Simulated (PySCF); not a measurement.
# C₇H₁₀: a tour of settings, part 2 of 2

PySCF 2.14.0. Atoms count from 0. Earlier steps stand in the parts before.

### 5 NMR shieldings: PBE0/6-31G*

The job: settings as JSON, then the geometry in Å.

```
{"job": {"kind": "nmr", "xc": "PBE0", "basis": "6-31G*", "pop": true, "scf": {"damp": 0.9, "max_cycle": 73}}, "charge": 0, "multiplicity": 1}
C      2.292515     1.042845    -0.744777
C      1.198037     0.308984    -0.833344
C      0.482376    -0.283062     0.327997
C      0.110031    -1.792740     0.193681
C     -1.321663    -1.336920     0.239717
C     -1.019641    -0.045725     0.355900
C     -1.772003     1.225943     0.458526
H      2.774596     1.457518    -1.613938
H      2.754412     1.257576     0.205414
H      0.750495     0.107412    -1.798476
H      0.992907    -0.039002     1.262110
H      0.435245    -2.413346     1.027709
H      0.426623    -2.252797    -0.741416
H     -2.241735    -1.891585     0.198295
H     -2.843488     1.038431     0.463481
H     -1.498249     1.753751     1.372235
H     -1.527457     1.874747    -0.383025
```

With the program's defaults for keys left out, this is: GIAO PBE0/6-31G* NMR shielding, non-relativistic, gas phase.

Standard output:

```text
damping 0.90 in the first 6 cycles
final grid: 132176 points
cycle   1  E = -272.2985215036  dE =  9.540e-01  |g| = 4.204e-01  |ddm| = 3.761e+00
cycle   2  E = -272.3158707989  dE = -1.735e-02  |g| = 3.395e-01  |ddm| = 9.112e-02
cycle   3  E = -272.3271061728  dE = -1.124e-02  |g| = 2.750e-01  |ddm| = 7.375e-02
cycle   4  E = -272.3344194853  dE = -7.313e-03  |g| = 2.237e-01  |ddm| = 5.964e-02
cycle   5  E = -272.3392090791  dE = -4.790e-03  |g| = 1.828e-01  |ddm| = 4.824e-02
cycle   6  E = -272.3421485254  dE = -2.939e-03  |g| = 1.601e-01  |ddm| = 3.931e-01
cycle   7  E = -272.3425006450  dE = -3.521e-04  |g| = 1.567e-01  |ddm| = 3.811e-01
cycle   8  E = -272.3491901131  dE = -6.689e-03  |g| = 1.127e-02  |ddm| = 1.902e-01
cycle   9  E = -272.3492198340  dE = -2.972e-05  |g| = 3.263e-03  |ddm| = 1.460e-02
cycle  10  E = -272.3492223387  dE = -2.505e-06  |g| = 1.018e-03  |ddm| = 3.505e-03
cycle  11  E = -272.3492225910  dE = -2.523e-07  |g| = 2.426e-04  |ddm| = 1.220e-03
cycle  12  E = -272.3492226045  dE = -1.345e-08  |g| = 9.615e-05  |ddm| = 3.417e-04
cycle  13  E = -272.3492226067  dE = -2.283e-09  |g| = 2.105e-05  |ddm| = 9.883e-05
cycle  14  E = -272.3492226069  dE = -1.094e-10  |g| = 2.932e-06  |ddm| = 2.547e-05
converged SCF energy = -272.3492226069

GIAO shielding tensors (ppm)
atom      isotropic    diamagn.    paramagn.     s11        s22        s33       span
  0 C       85.287     257.749    -172.462    -15.142    100.913    170.088    185.230
  1 C       60.518     253.480    -192.962    -46.067     70.012    157.610    203.677
  2 C      147.521     248.776    -101.255    134.303    147.497    160.764     26.460
  3 C      163.364     255.979     -92.615    148.501    166.169    175.423     26.922
  4 C       72.444     259.033    -186.589    -18.115     78.753    156.692    174.807
  5 C       51.621     247.971    -196.350    -44.753     50.033    149.582    194.336
  6 C      179.213     252.514     -73.301    166.727    174.925    195.987     29.259
  7 H       27.355      29.798      -2.443     24.328     26.527     31.208      6.880
  8 H       27.174      32.267      -5.093     23.906     26.617     30.998      7.091
  9 H       26.371      31.598      -5.228     23.736     26.265     29.111      5.375
 10 H       29.191      32.843      -3.651     26.560     29.146     31.867      5.307
 11 H       29.812      30.993      -1.181     26.710     28.013     34.715      8.005
 12 H       30.348      31.695      -1.347     27.254     29.206     34.583      7.328
 13 H       26.533      30.850      -4.317     25.337     25.831     28.431      3.094
 14 H       30.660      29.437       1.223     27.098     29.247     35.635      8.537
 15 H       30.801      30.267       0.534     26.992     29.361     36.051      9.059
 16 H       30.667      30.664       0.003     26.566     30.147     35.286      8.720
```

Run time: 18 s. Hardware: 1 thread of Intel Xeon Platinum 8375C at 2.90GHz, shared host; peak memory 0.63 GiB.

Despite heavy damping, the SCF converged in 14 cycles.

This run: δ C5 144.8, C1 135.9, C4 123.9, C0 111.1, H9 6.04, H13 5.88 ppm.

### 6 Shielding tensors: PBE0/3-21G in chloroform

Settings changed since step 5:

```diff
@@ -1,2 +1,2 @@
-{"job": {"kind": "nmr", "xc": "PBE0", "basis": "6-31G*", "pop": true, "scf": {"damp": 0.9, "max_cycle": 73}}, "charge": 0, "multiplicity": 1}
+{"job": {"kind": "nmr", "xc": "PBE0", "basis": "3-21G", "solvent": "chloroform", "pop": false}, "charge": 0, "multiplicity": 1}
 C      2.292515     1.042845    -0.744777
```

Level: GIAO PBE0/3-21G NMR shielding, non-relativistic, IEF-PCM chloroform.

Standard output:

```text
coarse grid: 13808 points
cycle   1  E = -270.8271460700  dE =  8.479e-01  |g| = 3.097e-01  |ddm| = 4.123e+00
cycle   2  E = -270.8363269142  dE = -9.181e-03  |g| = 2.531e-01  |ddm| = 6.679e-01
cycle   3  E = -270.8530405388  dE = -1.671e-02  |g| = 2.085e-02  |ddm| = 3.045e-01
cycle   4  E = -270.8530382217  dE =  2.317e-06  |g| = 2.116e-02  |ddm| = 4.172e-02
cycle   5  E = -270.8531536911  dE = -1.155e-04  |g| = 2.241e-03  |ddm| = 2.477e-02
cycle   6  E = -270.8531549182  dE = -1.227e-06  |g| = 5.129e-04  |ddm| = 2.999e-03
final grid: 132176 points
cycle   7  E = -270.8641888350  dE = -3.391e-05  |g| = 6.442e-03  |ddm| = 2.681e-02
cycle   8  E = -270.8641909790  dE = -2.144e-06  |g| = 5.892e-03  |ddm| = 1.549e-02
cycle   9  E = -270.8642001014  dE = -9.122e-06  |g| = 6.666e-04  |ddm| = 7.998e-03
cycle  10  E = -270.8642002124  dE = -1.111e-07  |g| = 1.402e-04  |ddm| = 8.631e-04
cycle  11  E = -270.8642002168  dE = -4.371e-09  |g| = 5.376e-05  |ddm| = 1.813e-04
cycle  12  E = -270.8642002175  dE = -7.183e-10  |g| = 6.101e-06  |ddm| = 6.762e-05
converged SCF energy = -270.8642002175

GIAO shielding tensors (ppm)
atom      isotropic    diamagn.    paramagn.     s11        s22        s33       span
  0 C      102.207     254.810    -152.603      7.098    116.219    183.303    176.205
  1 C       81.419     250.271    -168.852    -18.695     89.600    173.352    192.046
  2 C      162.287     238.520     -76.233    149.040    163.844    173.978     24.938
  3 C      177.134     248.577     -71.443    164.554    177.530    189.319     24.765
  4 C       91.461     258.543    -167.082      8.797     96.995    168.590    159.793
  5 C       73.352     247.617    -174.265    -14.747     73.005    161.799    176.545
  6 C      191.778     246.162     -54.384    178.334    187.442    209.556     31.222
  7 H       27.676      29.760      -2.084     24.396     27.125     31.506      7.109
  8 H       27.458      30.971      -3.513     24.086     26.978     31.311      7.225
  9 H       26.937      30.087      -3.149     24.567     26.750     29.495      4.928
 10 H       29.981      31.727      -1.746     27.032     29.200     33.712      6.680
 11 H       30.334      32.003      -1.668     26.734     28.063     36.206      9.472
 12 H       30.871      31.062      -0.191     27.188     29.356     36.069      8.881
 13 H       27.163      32.453      -5.290     25.402     26.253     29.833      4.431
 14 H       31.261      30.085       1.176     27.248     29.200     37.334     10.087
 15 H       31.339      29.255       2.084     27.007     29.630     37.380     10.373
 16 H       31.295      28.565       2.730     26.574     30.596     36.715     10.141
```

Wall time 7.6 s (1 thread of Intel Xeon Platinum 8375C at 2.90GHz, shared host); peak memory 0.58 GiB.

In short: σ C5 73.4, C1 81.4, C4 91.5, C0 102.2, H9 26.94, H13 27.16 ppm.

### 7 Comparing the runs: electronic excitations

Excitations and ground-state properties, with basis size and wall time:

| run | lowest singlet (eV) | brightest (eV) | f | gap (eV) | α (Å³) | μ (D) | functions | time |
| --- | --- | --- | --- | --- | --- | --- | --- | --- |
| PBE0/pcSseg-0 | 6.52 | 7.88 | 0.271 | 7.48 | 9.86 | 0.39 | 83 | 9.4 s |
| PBE0/def2-SVPD | 6.15 | 7.32 | 0.352 | 7.15 | 12.20 | 0.43 | 220 | 63 s |

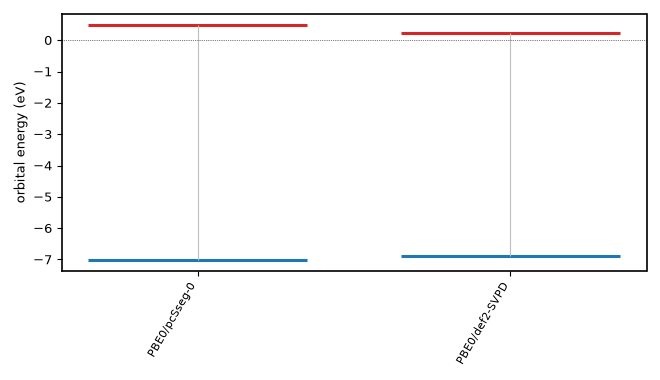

HOMO (blue) and LUMO (red) run by run.

### 8 Run by run: NMR shifts

Isotropic shieldings (ppm) of some atoms, chosen among heavy atoms and hydrogens apart, with basis size and wall time:

| run | C5 | C1 | C4 | C0 | C2 | H13 | H10 | functions | time |
| --- | --- | --- | --- | --- | --- | --- | --- | --- | --- |
| HSE06/6-31G | 53.1 | 61.9 | 75.0 | 87.3 | 149.7 | 26.82 | 29.73 | 83 | 19 s |
| PBE0/6-31G* | 51.6 | 60.5 | 72.4 | 85.3 | 147.5 | 26.53 | 29.19 | 118 | 18 s |
| PBE0/3-21G in chloroform | 73.4 | 81.4 | 91.5 | 102.2 | 162.3 | 27.16 | 29.98 | 83 | 7.6 s |

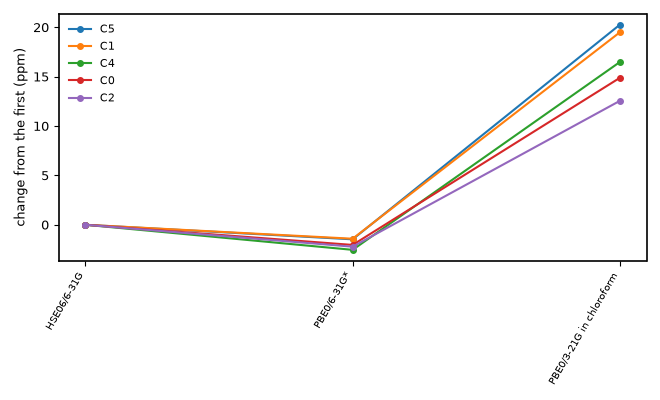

How five of the tabulated atoms move from run to run.

### 9 What came out

What follows sums up all 2 parts.

```
                                                            quantity                                               value
                                      lowest singlet (PBE0/pcSseg-0)                         6.52 eV (190 nm), f = 0.047
                            brightest single state of those computed                         state 4, 7.88 eV, f = 0.271
                                13C shifts against TMS (HSE06/6-31G)    148.0, 139.2, 126.1, 113.8, 51.3, 34.7, 17.9 ppm
1H shifts against TMS (HSE06/6-31G, means over atoms taken as alike)  6.40, 6.25, 5.62, 5.40, 3.34, 2.82, 2.30, 1.90 ppm
                                         range of the lowest singlet                                     6.15 to 6.52 eV
                                        range of the shielding of C5                                    51.6 to 73.4 ppm
```

**Reading.** Single values in the summary come from the first run of each kind that ended normally (PBE0/pcSseg-0; HSE06/6-31G), which need not be the best level. The first singlet state (HOMO→LUMO 0.78, HOMO→LUMO+1 0.13) lies at 6.52 eV and is weak; of the 12 states computed, the strongest absorption comes from state 4 at 7.88 eV. States above −ε(HOMO) lie where TDDFT describes them poorly and they hang on the basis; the brightest is among them. The basis of PBE0/pcSseg-0 has no diffuse functions, so Rydberg states are missing and the high states are unreliable. At HSE06/6-31G: Shielding is most anisotropic at C1 (span 208 ppm, paramagnetic term -192 ppm). The lowest singlet runs from 6.15 eV (PBE0/def2-SVPD) to 6.52 eV (PBE0/pcSseg-0), while the orbital gap spans 7.15 to 7.48 eV. The lowest state need not be the same one in every run. In ppm, C5 moves most: its shielding spreads over 21.7 ppm, from 51.6 (PBE0/6-31G*) to 73.4 (PBE0/3-21G in chloroform).
